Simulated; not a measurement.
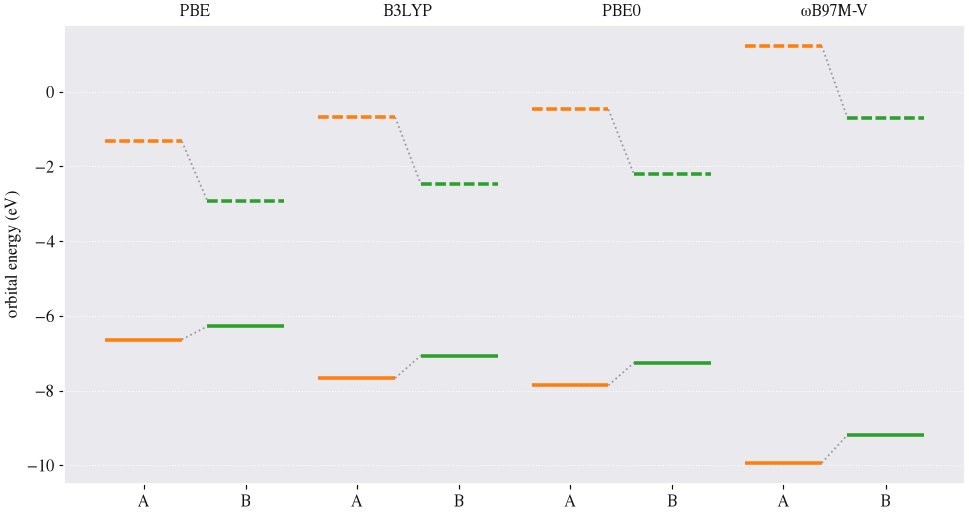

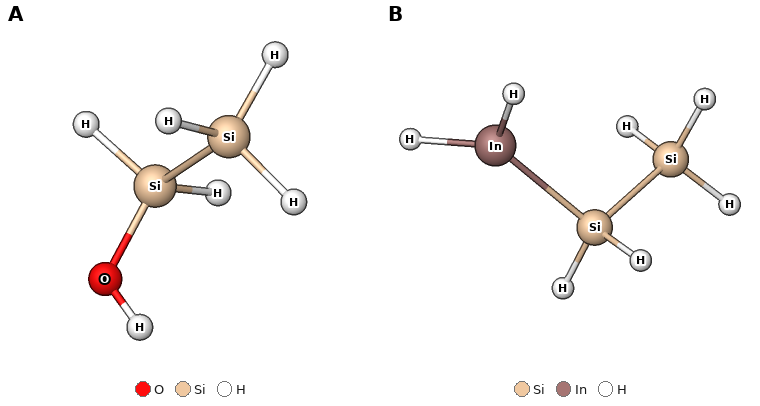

One change: A, Si₂H₆O (SMILES O[SiH2][SiH3]), becomes B, InSi₂H₇ (SMILES [SiH3][SiH2][InH2]). OH on Si is replaced by InH₂. HOMO (solid) and LUMO (dashed) computed in def2-TZVPP at PBE0-D4/def2-TZVP geometries, both minima by their frequencies, gas phase. Empty levels above zero depend strongly on the basis.

Q: What does the change do to HOMO and LUMO?

A: PBE: the HOMO rises by 0.36 eV, the LUMO falls by 1.60 eV, and the separation goes from 5.30 to 3.35 eV. B3LYP: the HOMO rises by 0.61 eV, the LUMO falls by 1.78 eV, and the separation goes from 6.98 to 4.60 eV. PBE0: the HOMO rises by 0.61 eV, the LUMO falls by 1.74 eV, and the separation goes from 7.39 to 5.04 eV. ωB97M-V: the HOMO rises by 0.75 eV, the LUMO falls by 1.91 eV, and the separation goes from 11.16 to 8.50 eV.

Q: Do the functionals agree on the effect?

A: They agree on the direction for both levels; the HOMO shift lies between 0.36 and 0.75 eV and the LUMO shift between −1.91 and −1.60 eV, while the separations themselves differ by up to 5.9 eV between functionals.

Known limits of this run: core potentials past krypton; spin-orbit coupling is left out, and with In it can shift these values.
